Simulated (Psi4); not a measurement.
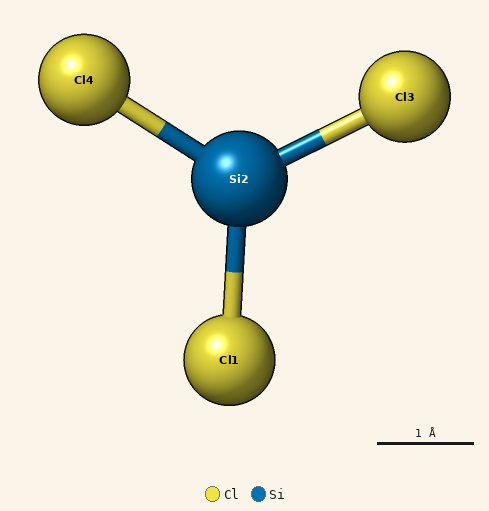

Figure 1. The structure (ball-and-stick view, seen at a tilt; atoms are numbered from 1 in the order of the input).

## Energy and gradient calculation, with input and output: SiCl3 (charge +1)

System: SiCl3, charge +1.
Method: r2SCAN/def2-SVP, RKS (Psi4 1.11).

The geometry comes from this level: PBE0-D4/def2-TZVP.

**Input (run.py)**
```python
import psi4

psi4.set_memory(1600000000)
psi4.set_num_threads(1)
psi4.set_output_file('output.dat', False)

m = psi4.geometry("""
1 1
Cl    -1.556000    -0.622300     0.990900
Si     0.000000    -0.000100    -0.000100
Cl     1.772000    -0.669600     0.449500
Cl    -0.216000     1.292000    -1.440300
symmetry c1
""")

psi4.set_options(dict(basis='def2-SVP', scf_type='df', guess='sad'))

e_tot = psi4.gradient('r2scan', molecule=m)
print('gradient / Eh bohr^-1')
print(e_tot.np.round(6))
```

Launch command:
```bash
python run.py
```

**The program's output**
```
Psi4 1.11 release

gradient() will perform analytic gradient computation.

   => Loading Basis Set <=

    Name: DEF2-SVP
    Role: ORBITAL
    Keyword: BASIS

         ---------------------------------------------------------
                                   SCF
                              RKS Reference
                        1 Threads,   1525 MiB Core
         ---------------------------------------------------------

  ==> Geometry <==

    Molecular point group: c1
    Full point group: C1

    Geometry (in Angstrom), charge = 1, multiplicity = 1:

       Center              X                  Y                   Z               Mass
    ------------   -----------------  -----------------  -----------------  -----------------
         CL          -1.556000000000    -0.622305261697     0.990894738303    34.968852682000
         SI           0.000000000000    -0.000105261697    -0.000105261697    27.976926534650
         CL           1.772000000000    -0.669605261697     0.449494738303    34.968852682000
         CL          -0.216000000000     1.291994738303    -1.440305261697    34.968852682000

  Running in c1 symmetry.

  Rotational constants: A =      0.08479  B =      0.08479  C =      0.04239 [cm^-1]
  Rotational constants: A =   2542.00612  B =   2541.86940  C =   1270.96888 [MHz]
  Nuclear repulsion =  330.127150927455659

  Charge       = 1
  Multiplicity = 1
  Electrons    = 64
  Nalpha       = 32
  Nbeta        = 32

  ==> Algorithm <==

  SCF Algorithm Type is DF.
  DIIS enabled.
  MOM disabled.
  Fractional occupation disabled.
  Guess Type is SAD.
  Energy threshold   = 1.00e-08
  Density threshold  = 1.00e-08
  Integral threshold = 1.00e-12

  ==> Primary Basis <==

  Basis Set: DEF2-SVP
    Blend: DEF2-SVP
    Number of shells: 32
    Number of basis functions: 72
    Number of Cartesian functions: 76
    Spherical Harmonics?: true
    Max angular momentum: 2

  ==> DFT Potential <==

   => LibXC <=

    Version 7.1.2

   => Composite Functional: R2SCAN <=

    r2SCAN Meta-GGA XC Functional  (0.1021/acs.jpclett.0c02405)

    Deriv               =              1
    GGA                 =           TRUE
    Meta                =           TRUE

    Exchange Hybrid     =          FALSE
    MP2 Hybrid          =          FALSE

   => Exchange Functionals <=

    1.0000   XC_MGGA_X_R2SCAN

   => Correlation Functionals <=

    1.0000   XC_MGGA_C_R2SCAN

   => LibXC Density Thresholds  <==

    XC_MGGA_C_R2SCAN:  1.00E-15
    XC_MGGA_X_R2SCAN:  1.00E-11

   => Molecular Quadrature <=

    Radial Scheme          =       TREUTLER
    Pruning Scheme         =           NONE
    Nuclear Scheme         =       TREUTLER

    Blocking Scheme        =         OCTREE
    BS radius alpha        =              1
    Pruning alpha          =              1
    Radial Points          =             75
    Spherical Points       =            302
    Total Points           =          83522
    Total Blocks           =            710
    Max Points             =            255
    Max Functions          =             66
    Weights Tolerance      =       1.00E-15

   => Loading Basis Set <=

    Name: (DEF2-SVP AUX)
    Role: JKFIT
    Keyword: DF_BASIS_SCF

  ==> Integral Setup <==

  DFHelper Memory: AOs need 0.022 GiB; user supplied 0.808 GiB.
  SCF_SUBTYPE=INCORE selected. In-core MEM_DF algorithm will be used.
  Using in-core AOs.

  ==> MemDFJK: Density-Fitted J/K Matrices <==

    J tasked:                   Yes
    K tasked:                    No
    wK tasked:                   No
    Memory [MiB]:               826
    Algorithm:                 Core
    Schwarz Cutoff:           1E-12
    Mask sparsity (%):       4.2438
    Fitting Condition:        1E-10

   => Auxiliary Basis Set <=

  Basis Set: (DEF2-SVP AUX)
    Blend: DEF2-UNIVERSAL-JKFIT
    Number of shells: 152
    Number of basis functions: 512
    Number of Cartesian functions: 620
    Spherical Harmonics?: true
    Max angular momentum: 4

  Cached 100.0% of DFT collocation blocks in 0.310 [GiB].

  Minimum eigenvalue in the overlap matrix is 2.2574990212E-02.
  Reciprocal condition number of the overlap matrix is 6.6042347413E-03.
    Using symmetric orthogonalization.

  ==> Pre-Iterations <==

  SCF Guess: Superposition of Atomic Densities via on-the-fly atomic UHF (no occupation information).

   -------------------------
    Irrep   Nso     Nmo
   -------------------------
     A         72      72
   -------------------------
    Total      72      72
   -------------------------

  ==> Iterations <==

                           Total Energy        Delta E     RMS |[F,P]|

   @DF-RKS iter SAD: -1669.84459682995589   -1.66984e+03   0.00000e+00
   @DF-RKS iter   1: -1669.25008276836343    5.94514e-01   2.65488e-03 DIIS/ADIIS
   @DF-RKS iter   2: -1669.24805741547107    2.02535e-03   2.55710e-03 DIIS/ADIIS
   @DF-RKS iter   3: -1669.26353657356071   -1.54792e-02   9.09180e-04 DIIS/ADIIS
   @DF-RKS iter   4: -1669.26611251355098   -2.57594e-03   8.48397e-05 DIIS
   @DF-RKS iter   5: -1669.26613426100107   -2.17475e-05   3.18774e-06 DIIS
   @DF-RKS iter   6: -1669.26613428880205   -2.78010e-08   3.03945e-07 DIIS
   @DF-RKS iter   7: -1669.26613428904648   -2.44427e-10   7.62703e-08 DIIS
   @DF-RKS iter   8: -1669.26613428906444   -1.79625e-11   3.34247e-08 DIIS
   @DF-RKS iter   9: -1669.26613428906649   -2.04636e-12   6.25672e-09 DIIS
  Energy and wave function converged.

  ==> Post-Iterations <==

   Electrons on quadrature grid:
      Ntotal   =   63.9999985891 ; deviation = -1.411e-06

    Orbital Energies [Eh]
    ---------------------

    Doubly Occupied:

       1A   -101.437147     2A   -101.437141     3A   -101.437135
       4A    -66.197484     5A     -9.638429     6A     -9.638424
       7A     -9.638416     8A     -7.387165     9A     -7.387137
      10A     -7.387126    11A     -7.380540    12A     -7.380525
      13A     -7.380519    14A     -7.378831    15A     -7.378825
      16A     -7.378819    17A     -5.581313    18A     -3.929314
      19A     -3.924579    20A     -3.924570    21A     -1.089317
      22A     -1.050349    23A     -1.050346    24A     -0.740859
      25A     -0.653567    26A     -0.653561    27A     -0.605316
      28A     -0.570505    29A     -0.570504    30A     -0.560792
      31A     -0.560789    32A     -0.535625

    Virtual:

      33A     -0.331887    34A     -0.311295    35A     -0.169241
      36A     -0.169221    37A     -0.099996    38A      0.055888
      39A      0.055903    40A      0.072421    41A      0.072428
      42A      0.167492    43A      0.223779    44A      0.223790
      45A      0.226797    46A      0.384007    47A      0.384017
      48A      0.434341    49A      0.449828    50A      0.485096
      51A      0.485100    52A      0.487358    53A      0.487366
      54A      0.488893    55A      0.491098    56A      0.503850
      57A      0.564824    58A      0.564836    59A      0.589415
      60A      0.589426    61A      0.633846    62A      0.713633
      63A      0.733221    64A      0.733241    65A      0.742139
      66A      0.742149    67A      0.785067    68A      0.976393
      69A      0.976417    70A      1.115988    71A      1.169176
      72A      1.169212

    Final Occupation by Irrep:
              A
    DOCC [    32 ]
    NA   [    32 ]
    NB   [    32 ]

  @DF-RKS Final Energy: -1669.26613428906649

   => Energetics <=

    Nuclear Repulsion Energy =            330.1271509274556593
    One-Electron Energy =               -2948.3402593435985182
    Two-Electron Energy =                1054.2783742881799753
    DFT Exchange-Correlation Energy =    -105.3314001611035593
    Empirical Dispersion Energy =           0.0000000000000000
    VV10 Nonlocal Energy =                  0.0000000000000000
    Total Energy =                      -1669.2661342890664855

Computation Completed

Properties will be evaluated at   0.000000,   0.000000,   0.000000 [a0]

Properties computed using the SCF density matrix

 Multipole Moments:

 ------------------------------------------------------------------------------------
     Multipole            Electronic (a.u.)      Nuclear  (a.u.)        Total (a.u.)
 ------------------------------------------------------------------------------------

 L = 1.  Multiply by 2.5417464519 to convert [e a0] to [Debye]
 Dipole X            :          0.0000229            0.0000000            0.0000229
 Dipole Y            :         -0.0000959           -0.0000794           -0.0001753
 Dipole Z            :         -0.0001111           -0.0000794           -0.0001905
 Magnitude           :                                                    0.0002599

 ------------------------------------------------------------------------------------

	total time  =          4 seconds =       0.07 minutes

         ------------------------------------------------------------
                                   SCF GRAD
         ------------------------------------------------------------

  ==> Geometry <==

    Molecular point group: c1
    Full point group: C1

    Geometry (in Angstrom), charge = 1, multiplicity = 1:

       Center              X                  Y                   Z               Mass
    ------------   -----------------  -----------------  -----------------  -----------------
         CL          -1.556000000000    -0.622305261697     0.990894738303    34.968852682000
         SI           0.000000000000    -0.000105261697    -0.000105261697    27.976926534650
         CL           1.772000000000    -0.669605261697     0.449494738303    34.968852682000
         CL          -0.216000000000     1.291994738303    -1.440305261697    34.968852682000

  Nuclear repulsion =  330.127150927455659

  ==> Basis Set <==

  Basis Set: DEF2-SVP
    Blend: DEF2-SVP
    Number of shells: 32
    Number of basis functions: 72
    Number of Cartesian functions: 76
    Spherical Harmonics?: true
    Max angular momentum: 2

  ==> DFJKGrad: Density-Fitted SCF Gradients <==

    Gradient:                    1
    J tasked:                  Yes
    K tasked:                   No
    wK tasked:                  No
    Integrals threads:           1
    Memory [MiB]:             1144
    Schwarz Cutoff:          1E-12
    Fitting Condition:       1E-10

   => Auxiliary Basis Set <=

  Basis Set: (DEF2-SVP AUX)
    Blend: DEF2-UNIVERSAL-JKFIT
    Number of shells: 152
    Number of basis functions: 512
    Number of Cartesian functions: 620
    Spherical Harmonics?: true
    Max angular momentum: 4

  ==> DFT Potential <==

   => LibXC <=

    Version 7.1.2

   => Composite Functional: R2SCAN <=

    r2SCAN Meta-GGA XC Functional  (0.1021/acs.jpclett.0c02405)

    Deriv               =              1
    GGA                 =           TRUE
    Meta                =           TRUE

    Exchange Hybrid     =          FALSE
    MP2 Hybrid          =          FALSE

   => Exchange Functionals <=

    1.0000   XC_MGGA_X_R2SCAN

   => Correlation Functionals <=

    1.0000   XC_MGGA_C_R2SCAN

   => LibXC Density Thresholds  <==

    XC_MGGA_C_R2SCAN:  1.00E-15
    XC_MGGA_X_R2SCAN:  1.00E-11

   => Molecular Quadrature <=

    Radial Scheme          =       TREUTLER
    Pruning Scheme         =           NONE
    Nuclear Scheme         =       TREUTLER

    Blocking Scheme        =         OCTREE
    BS radius alpha        =              1
    Pruning alpha          =              1
    Radial Points          =             75
    Spherical Points       =            302
    Total Points           =          83522
    Total Blocks           =            710
    Max Points             =            255
    Max Functions          =             66
    Weights Tolerance      =       1.00E-15

  -Total Gradient:
     Atom            X                  Y                   Z
    ------   -----------------  -----------------  -----------------
       1        0.010029023185     0.003981021415    -0.006345574075
       2       -0.000043553120     0.000011311669    -0.000026480566
       3       -0.011503787481     0.004321414908    -0.002882205972
       4        0.001234110095    -0.008146904804     0.009112499459

	total time  =          1 seconds =       0.02 minutes
```

**Standard output**
```
gradient / Eh bohr^-1
[[ 1.0029e-02  3.9810e-03 -6.3460e-03]
 [-4.4000e-05  1.1000e-05 -2.6000e-05]
 [-1.1504e-02  4.3210e-03 -2.8820e-03]
 [ 1.2340e-03 -8.1470e-03  9.1120e-03]]
```

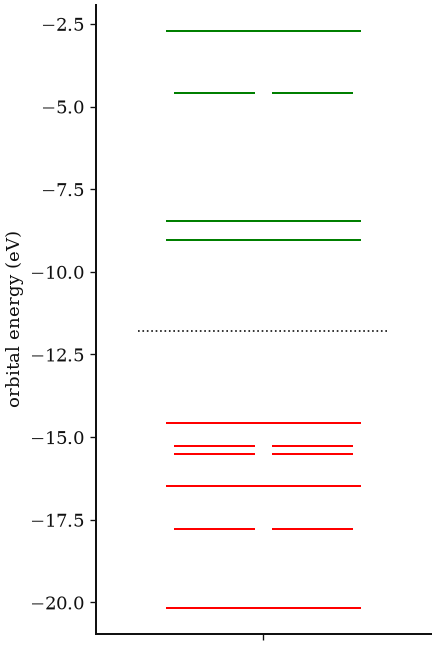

Figure 2. Orbital energies near the frontier; the dotted line parts filled from empty levels, and levels within 0.02 eV of each other stand side by side. Highest filled −14.58 eV, lowest empty −9.03 eV, 5.55 eV apart.

**Key numbers**

- outcome: converged
- total energy: −1669.266134 hartree
- basis functions: 72
- largest force: 0.649 eV/Å
- HOMO: −14.58 eV
- LUMO: −9.03 eV
- hardware: 1 thread of AMD EPYC (Zen 5), 64 GiB of memory available, shared host
- wall time: 5.4 s
- peak memory: 0.54 GiB
